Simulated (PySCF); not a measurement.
**Atomic calculation for Al⁻**

Al⁻, configuration 1s2 2s2 2p6 3s2 3p2, multiplicity 3. Computed at this level: unrestricted PBE0, ANO-RCC-VTZP, spin-free X2C-1e, Gaussian nucleus (PySCF).

**Summary**

- outcome: converged; a filled orbital lies above zero
- total energy: −242.698309 hartree
- ⟨S²⟩: 2.007
- ⟨L²⟩: 2.02
- SCF iterations: 6
- hardware: 1 CPU thread, shared host

**Remarks**

The highest filled orbital (3p, 1.79 eV) lies above zero. That is common for anions, where the functional's self-interaction leaves the outer electrons unbound; only the finite basis holds them, so such levels depend on it.

**Input file**
```python
from pyscf import gto, scf, dft, mp, cc
import basis_set_exchange as bse
mol = gto.M(atom="Al 0 0 0", charge=-1, spin=2, symmetry="D2h",
            basis=gto.basis.parse(bse.get_basis("ANO-RCC-VTZP", elements=["Al"], fmt="nwchem")),
            nucmod="G")
mf = dft.UKS(mol, xc="PBE0").sfx2c1e()
mf.irrep_nelec = {'Ag': (3, 3), 'B1u': (2, 1), 'B2u': (2, 1), 'B3u': (1, 1)}
mf.kernel()
```

The script is an equivalent of what the driver set up; the driver started from orbitals of its own, so the log can be shorter than this script's would be, and it computed the properties (radii, ⟨L²⟩, response) afterwards. It held the occupations shell by shell, which the script's counts by irreducible representation don't always enforce.

**Output (extracts)**
```
damping factor = 0
level_shift factor = 0
DIIS = <class 'pyscf.scf.diis.CDIIS'>
diis_start_cycle = 1
diis_space = 10
diis_damp = 0
SCF conv_tol = 1e-09
SCF conv_tol_grad = None
number electrons alpha = 8  beta = 6
XC functionals = PBE0
    C. Adamo and V. Barone.,  J. Chem. Phys. 110, 6158 (1999)
    M. Ernzerhof and G. E. Scuseria.,  J. Chem. Phys. 110, 5029 (1999)
cycle= 1 E= -242.698177625844  delta_E= -0.00394  |g|= 0.00829  |ddm|= 0.0814
cycle= 2 E= -242.698295972706  delta_E= -0.000118  |g|= 0.00232  |ddm|= 0.0196
cycle= 3 E= -242.698307755979  delta_E= -1.18e-05  |g|= 0.00104  |ddm|= 0.00693
cycle= 4 E= -242.698308739678  delta_E= -9.84e-07  |g|= 0.000334  |ddm|= 0.00169
cycle= 5 E= -242.698308813603  delta_E= -7.39e-08  |g|= 1.61e-05  |ddm|= 0.000571
cycle= 6 E= -242.698308814145  delta_E= -5.42e-10  |g|= 1.53e-06  |ddm|= 5.36e-05
converged SCF energy = -242.698308814145  <S^2> = 2.0070117  2S+1 = 3.0046708
```

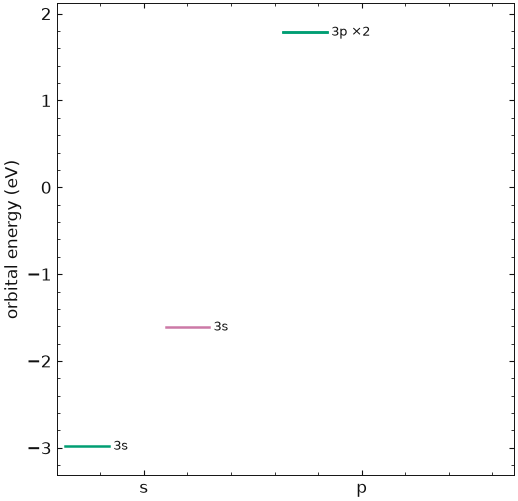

Figure 1. Orbital energies of the mean field, from the top down to −2.98 eV, by angular momentum, α spin at the left of each column and β at the right; ×n counts the orbitals under one label. The highest filled orbital is 3p α at 1.79 eV, the lowest empty one p α at 3.45 eV. A filled level above zero isn't a property of the atom (see the remarks).
